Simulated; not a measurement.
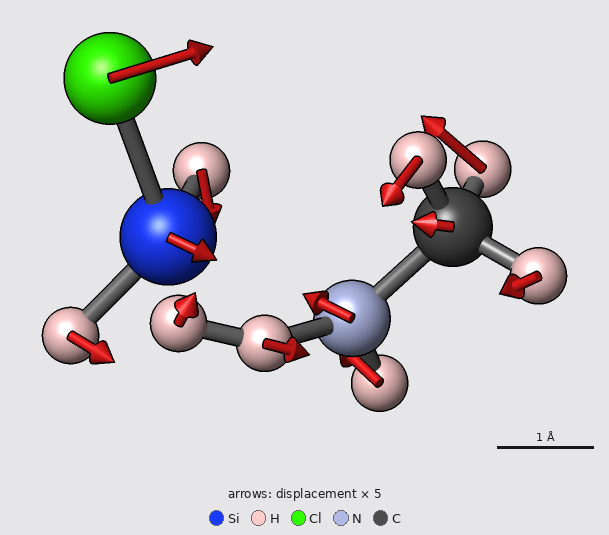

This is a saddle-point search of CH8ClNSi (coarse preliminary run). The starting structure is drawn; red arrows show the displacements, 5 times their true length. The two geometries are superimposed by the best rigid fit.

A ball-and-stick model, seen at a tilt.

The reaction that was planned forms Si1–N7, H2–H6 and breaks Si1–H2, H6–N7 (atoms numbered from 1 in input order).

Computed with an electronic-structure code, RKS PBE0-D4/def2-SVP.

What happened in the run?

Answer. The search converged after 16 steps with a largest force component of 0.0051 eV/Å and a curvature of −10.49 eV/Å² along the mode that it followed. The largest move after the best rigid fit is that of the Cl atom, 0.25 Å. By element the largest moves are Cl 0.25 Å, H 0.20 Å, N 0.13 Å, Si 0.12 Å, C 0.10 Å. Among the contacts that change: N–Si 2.122 → 1.882 Å, C–Si 3.037 → 2.856 Å, H–H 0.985 → 1.097 Å, H–N 1.347 → 1.251 Å. Bond angles that change, for instance: H–Si–Cl 118.3° → 121.4°, H–Si–H 105.9° → 103.0°, H–Si–Cl 99.4° → 97.3°.

Cost: the run behind this (12 atoms in its input) needed 71 s of wall time on 4 threads (processor not recorded). The program was a development build.
